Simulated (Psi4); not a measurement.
## SnH3: single-point calculation

System: SnH3, multiplicity 2.
Method: MP2/def2-TZVPP, UHF, core potentials def2 (Psi4 1.11).

The geometry was optimised with PBEh-3c/def2-mSVP.

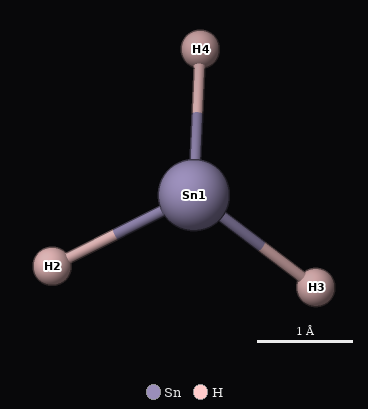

*The structure as given in the input (ball-and-stick view, seen on its broad side; atoms are numbered from 1 in the order of the input). Sticks mark near contacts.*

Bond lengths as drawn: H–Sn 1.71 Å.

### Input (job.in)
```
memory 1.6 GB

molecule m {
  0 2
  Sn
  H 1 r2
  H 1 r3 2 a3
  H 1 r4 2 a4 3 d4

  r2 = 1.70922
  r3 = 1.70938
  a3 = 109.50519
  r4 = 1.709276
  a4 = 109.49547
  d4 = 120.05287
  units angstrom
  symmetry c1
}

set basis def2-TZVPP
set reference uhf
set num_frozen_docc 4

e, wfn = energy("mp2", return_wfn=True)
print_variables()
```

Machine: 1 thread of Intel Xeon @ 2.50GHz (Skylake/Cascade Lake), 16 GiB of memory available, shared host.

Launch command:
```bash
psi4 -n 1 job.in job.out
```

### What the program printed
```
Psi4 1.11 release

    SCF Algorithm Type (re)set to DF.

   => Loading Basis Set <=

    Name: DEF2-TZVPP
    Role: ORBITAL
    Keyword: BASIS

    !!!  WARNING: ECP capability is in beta. Please check occupations closely.  !!!

         ---------------------------------------------------------
                                   SCF
                              UHF Reference
                        1 Threads,   1525 MiB Core
         ---------------------------------------------------------

  ==> Geometry <==

    Molecular point group: c1
    Full point group: C1

    Geometry (in Angstrom), charge = 0, multiplicity = 2:

       Center              X                  Y                   Z               Mass
    ------------   -----------------  -----------------  -----------------  -----------------
         SN          -0.011434375515    -0.006594617694    -0.004657086185   119.902201630000
         H           -0.011434375515    -0.006594617694     1.704562913815     1.007825032230
         H           -0.011434375515     1.604686201063    -0.575405811550     1.007825032230
         H            1.383230673682    -0.813521687677    -0.575097747825     1.007825032230

  Running in c1 symmetry.

  Rotational constants: A =      3.45316  B =      3.45242  C =      2.14625 [cm^-1]
  Rotational constants: A = 103523.14630  B = 103501.04265  C =  64343.07030 [MHz]
  Nuclear repulsion =   21.001509500635606

  Charge       = 0
  Multiplicity = 2
  Electrons    = 25
  Nalpha       = 13
  Nbeta        = 12

  ==> Algorithm <==

  SCF Algorithm Type is DF.
  DIIS enabled.
  MOM disabled.
  Fractional occupation disabled.
  Guess Type is SAD.
  Energy threshold   = 1.00e-08
  Density threshold  = 1.00e-08
  Integral threshold = 1.00e-12

  ==> Primary Basis <==

  Basis Set: DEF2-TZVPP
    Blend: DEF2-TZVPP
    Number of shells: 34
    Number of basis functions: 92
    Number of Cartesian functions: 104
    Spherical Harmonics?: true
    Max angular momentum: 3

  Core potential: DEF2-TZVPP
    Number of shells: 4
    Number of ECP primitives: 18
    Number of ECP core electrons: 28
    Max angular momentum: 3

   => Loading Basis Set <=

    Name: (DEF2-TZVPP AUX)
    Role: JKFIT
    Keyword: DF_BASIS_SCF

  ==> Integral Setup <==

  DFHelper Memory: AOs need 0.020 GiB; user supplied 1.118 GiB.
  SCF_SUBTYPE=INCORE selected. In-core MEM_DF algorithm will be used.
  Using in-core AOs.

  ==> MemDFJK: Density-Fitted J/K Matrices <==

    J tasked:                   Yes
    K tasked:                   Yes
    wK tasked:                   No
    Memory [MiB]:              1144
    Algorithm:                 Core
    Schwarz Cutoff:           1E-12
    Mask sparsity (%):       0.0000
    Fitting Condition:        1E-10

   => Auxiliary Basis Set <=

  Basis Set: (DEF2-TZVPP AUX)
    Blend: DEF2-UNIVERSAL-JKFIT
    Number of shells: 64
    Number of basis functions: 272
    Number of Cartesian functions: 369
    Spherical Harmonics?: true
    Max angular momentum: 5

  Minimum eigenvalue in the overlap matrix is 3.8251165610E-03.
  Reciprocal condition number of the overlap matrix is 8.3778110825E-04.
    Using symmetric orthogonalization.

  ==> Pre-Iterations <==

  SCF Guess: Superposition of Atomic Densities via on-the-fly atomic UHF (no occupation information).

 WARNING: Atomic UHF is not converging! Try casting from a smaller basis or call Rob at CCMST.
   -------------------------
    Irrep   Nso     Nmo
   -------------------------
     A         92      92
   -------------------------
    Total      92      92
   -------------------------

  ==> Iterations <==

                           Total Energy        Delta E     RMS |[F,P]|

   @DF-UHF iter SAD:  -213.42285005127420   -2.13423e+02   0.00000e+00
   @DF-UHF iter   1:  -214.99414956700619   -1.57130e+00   3.96686e-03 ADIIS/DIIS
   @DF-UHF iter   2:  -215.03942983195279   -4.52803e-02   2.00643e-03 ADIIS/DIIS
   @DF-UHF iter   3:  -215.04804725551298   -8.61742e-03   1.88109e-04 ADIIS/DIIS
   @DF-UHF iter   4:  -215.04856183596252   -5.14580e-04   6.03857e-05 DIIS
   @DF-UHF iter   5:  -215.04862598905098   -6.41531e-05   1.43070e-05 DIIS
   @DF-UHF iter   6:  -215.04862965538783   -3.66634e-06   6.34250e-06 DIIS
   @DF-UHF iter   7:  -215.04863017462540   -5.19238e-07   2.58707e-06 DIIS
   @DF-UHF iter   8:  -215.04863035459294   -1.79968e-07   1.31830e-06 DIIS
   @DF-UHF iter   9:  -215.04863041657674   -6.19838e-08   3.01223e-07 DIIS
   @DF-UHF iter  10:  -215.04863041885770   -2.28096e-09   6.79080e-08 DIIS
   @DF-UHF iter  11:  -215.04863041894754   -8.98410e-11   1.54322e-08 DIIS
   @DF-UHF iter  12:  -215.04863041895038   -2.84217e-12   6.28825e-09 DIIS
  Energy and wave function converged.

  ==> Post-Iterations <==

   @Spin Contamination Metric:   4.181447874E-03
   @S^2 Expected:                7.500000000E-01
   @S^2 Observed:                7.541814479E-01
   @S   Expected:                5.000000000E-01
   @S   Observed:                5.000000000E-01

    Orbital Energies [Eh]
    ---------------------

    Alpha Occupied:

       1A     -5.862286     2A     -4.054817     3A     -4.047761
       4A     -4.047760     5A     -1.319039     6A     -1.319037
       7A     -1.318248     8A     -1.312486     9A     -1.312484
      10A     -0.676615    11A     -0.452382    12A     -0.452346
      13A     -0.316970

    Alpha Virtual:

      14A      0.100943    15A      0.100960    16A      0.122779
      17A      0.181868    18A      0.189855    19A      0.189862
      20A      0.251877    21A      0.270362    22A      0.270363
      23A      0.387055    24A      0.387816    25A      0.387829
      26A      0.491962    27A      0.578031    28A      0.578063
      29A      0.724286    30A      0.764099    31A      0.764112
      32A      0.827997    33A      0.828001    34A      0.851273
      35A      0.863270    36A      1.004260    37A      1.004270
      38A      1.096822    39A      1.165757    40A      1.165796
      41A      1.183130    42A      1.214989    43A      1.215038
      44A      1.274760    45A      1.286509    46A      1.289189
      47A      1.289245    48A      1.389876    49A      1.389912
      50A      1.667931    51A      1.915797    52A      1.915896
      53A      2.527844    54A      2.580813    55A      2.592792
      56A      2.592807    57A      2.671000    58A      2.671015
      59A      2.676482    60A      2.791249    61A      2.990386
      62A      2.990471    63A      3.465569    64A      3.469807
      65A      3.469818    66A      3.556923    67A      3.556945
      68A      3.573112    69A      3.670382    70A      3.713456
      71A      3.713569    72A      3.741362    73A      3.741400
      74A      3.751842    75A      3.812983    76A      4.068259
      77A      4.068290    78A      4.115277    79A      4.134537
      80A      4.184660    81A      4.184705    82A      4.304768
      83A      4.304863    84A      4.312659    85A      4.833659
      86A      4.833792    87A      4.941499    88A     37.016267
      89A     37.590232    90A     37.765687    91A     37.765830
      92A    114.132658

    Beta Occupied:

       1A     -5.857924     2A     -4.048038     3A     -4.048037
       4A     -4.045556     5A     -1.316113     6A     -1.316111
       7A     -1.311942     8A     -1.309701     9A     -1.309699
      10A     -0.633452    11A     -0.439096    12A     -0.439064

    Beta Virtual:

      13A      0.012387    14A      0.111697    15A      0.111711
      16A      0.143017    17A      0.206594    18A      0.206607
      19A      0.207477    20A      0.286406    21A      0.295284
      22A      0.295290    23A      0.397754    24A      0.397769
      25A      0.410115    26A      0.504043    27A      0.592154
      28A      0.592187    29A      0.726745    30A      0.783574
      31A      0.783586    32A      0.835886    33A      0.835890
      34A      0.874307    35A      0.896785    36A      1.014858
      37A      1.014863    38A      1.113956    39A      1.181963
      40A      1.182001    41A      1.194581    42A      1.236677
      43A      1.236728    44A      1.294208    45A      1.294813
      46A      1.298627    47A      1.298682    48A      1.402662
      49A      1.402692    50A      1.680828    51A      1.920760
      52A      1.920859    53A      2.532884    54A      2.585243
      55A      2.598657    56A      2.598672    57A      2.676365
      58A      2.676380    59A      2.678475    60A      2.795794
      61A      2.994323    62A      2.994409    63A      3.468153
      64A      3.471748    65A      3.471759    66A      3.559166
      67A      3.559187    68A      3.576407    69A      3.674094
      70A      3.715459    71A      3.715572    72A      3.744734
      73A      3.744773    74A      3.757731    75A      3.814804
      76A      4.070847    77A      4.070879    78A      4.118834
      79A      4.138740    80A      4.188340    81A      4.188386
      82A      4.307128    83A      4.307222    84A      4.317393
      85A      4.835753    86A      4.835885    87A      4.945150
      88A     37.017176    89A     37.595715    90A     37.766163
      91A     37.766305    92A    114.132831

    Final Occupation by Irrep:
              A
    DOCC [    12 ]
    SOCC [     1 ]
    NA   [    13 ]
    NB   [    12 ]

  @DF-UHF Final Energy:  -215.04863041895038

   => Energetics <=

    Nuclear Repulsion Energy =             21.0015095006356063
    One-Electron Energy =                -419.5333133913743495
    Two-Electron Energy =                 183.4831734717883478
    Total Energy =                       -215.0486304189503812

  UHF NO Occupations:
  HONO-2 :   11  A 1.9997581
  HONO-1 :   12  A 1.9985632
  HONO-0 :   13  A 1.0000000
  LUNO+0 :   14  A 0.0014368
  LUNO+1 :   15  A 0.0002419
  LUNO+2 :   16  A 0.0002418
  LUNO+3 :   17  A 0.0000682

Computation Completed

Properties will be evaluated at   0.000000,   0.000000,   0.000000 [a0]

Properties computed using the SCF density matrix

 Multipole Moments:

 ------------------------------------------------------------------------------------
     Multipole            Electronic (a.u.)      Nuclear  (a.u.)        Total (a.u.)
 ------------------------------------------------------------------------------------

 L = 1.  Multiply by 2.5417464519 to convert [e a0] to [Debye]
 Dipole X            :         -2.2241237            2.0953390           -0.1287847
 Dipole Y            :         -1.2827450            1.2084578           -0.0742872
 Dipole Z            :         -0.9056580            0.8534069           -0.0522511
 Magnitude           :                                                    0.1575889

 ------------------------------------------------------------------------------------

	total time  =          1 seconds =       0.02 minutes

  //>>>>>>>>>>>>>>>>>>>>>>>>>>>>>>>>>>>//
  //               DFMP2               //
  //<<<<<<<<<<<<<<<<<<<<<<<<<<<<<<<<<<<//

   => Loading Basis Set <=

    Name: (DEF2-TZVPP AUX)
    Role: RIFIT
    Keyword: DF_BASIS_MP2

	 --------------------------------------------------------
	                          DF-MP2
	      2nd-Order Density-Fitted Moller-Plesset Theory
	              UMP2 Wavefunction,   1 Threads

	 --------------------------------------------------------

	 --------------------------------------------------------
	                 NBF =    92, NAUX =   274
	 --------------------------------------------------------
	   CLASS    FOCC     OCC    AOCC    AVIR     VIR    FVIR
	   ALPHA       4      13       9      79      79       0
	    BETA       4      12       8      80      80       0
	 --------------------------------------------------------

	-----------------------------------------------------------
	 ==================> DF-MP2 Energies <====================
	-----------------------------------------------------------
	 Reference Energy          =    -215.0486304189503812 [Eh]
	 Singles Energy            =      -0.0000000000000000 [Eh]
	 Same-Spin Energy          =      -0.0986676080545054 [Eh]
	 Opposite-Spin Energy      =      -0.2247487308363572 [Eh]
	 Correlation Energy        =      -0.3234163388908626 [Eh]
	 Total Energy              =    -215.3720467578412467 [Eh]
	-----------------------------------------------------------
	 ================> DF-SCS-MP2 Energies <==================
	-----------------------------------------------------------
	 SCS Same-Spin Scale       =       0.3333333333333333 [-]
	 SCS Opposite-Spin Scale   =       1.2000000000000000 [-]
	 SCS Same-Spin Energy      =      -0.0328892026848351 [Eh]
	 SCS Opposite-Spin Energy  =      -0.2696984770036286 [Eh]
	 SCS Correlation Energy    =      -0.3025876796884637 [Eh]
	 SCS Total Energy          =    -215.3512180986388387 [Eh]
	-----------------------------------------------------------

	total time  =          1 seconds =       0.02 minutes

  Variable Map:
  ----------------------------------------------------------------------------
  "CURRENT CORRELATION ENERGY"           =>      -0.323416338891
  "CURRENT ENERGY"                       =>    -215.372046757841
  "CURRENT REFERENCE ENERGY"             =>    -215.048630418950
  "CUSTOM SCS-MP2 CORRELATION ENERGY"    =>      -0.302587679688
  "CUSTOM SCS-MP2 TOTAL ENERGY"          =>    -215.351218098639
  "DD SOLVATION ENERGY"                  =>       0.000000000000
  "HF KINETIC ENERGY"                    =>      84.367574024874
  "HF POTENTIAL ENERGY"                  =>    -299.416204443824
  "HF TOTAL ENERGY"                      =>    -215.048630418950
  "HF VIRIAL RATIO"                      =>       3.548948845626
  "MP2 CORRELATION ENERGY"               =>      -0.323416338891
  "MP2 DOUBLES ENERGY"                   =>      -0.323416338891
  "MP2 OPPOSITE-SPIN CORRELATION ENERGY" =>      -0.224748730836
  "MP2 SAME-SPIN CORRELATION ENERGY"     =>      -0.098667608055
  "MP2 SINGLES ENERGY"                   =>      -0.000000000000
  "MP2 TOTAL ENERGY"                     =>    -215.372046757841
  "NUCLEAR REPULSION ENERGY"             =>      21.001509500636
  "ONE-ELECTRON ENERGY"                  =>    -419.533313391374
  "PCM POLARIZATION ENERGY"              =>       0.000000000000
  "PE ENERGY"                            =>       0.000000000000
  "SCF ITERATION ENERGY"                 =>    -215.048630418950
  "SCF ITERATIONS"                       =>      12.000000000000
  "SCF TOTAL ENERGY"                     =>    -215.048630418950
  "SCS-MP2 CORRELATION ENERGY"           =>      -0.302587679688
  "SCS-MP2 TOTAL ENERGY"                 =>    -215.351218098639
  "TWO-ELECTRON ENERGY"                  =>     183.483173471788

  Array Variable Map:
  ----------------------------------------------------------------------------
  "CURRENT DIPOLE"                       =>      -0.128784702361 ... -0.052251120027 1 by 3
  "SCF DIPOLE"                           =>      -0.128784702361 ... -0.052251120027 1 by 3
  "SCF TOTAL ENERGIES"                   =>    -213.422850051274 ... -215.048630418950 1 by 13

    Psi4 run time: 0:00:02.04
```

### Results in brief

- outcome: converged
- total energy: −215.372047 hartree
- SCF energy: −215.048630 hartree
- MP2 energy: −215.372047 hartree
- correlation energy: −0.323416 hartree
- basis functions: 92
- ⟨S²⟩: 0.754
- wall time: 3.6 s
- peak memory: 0.21 GiB
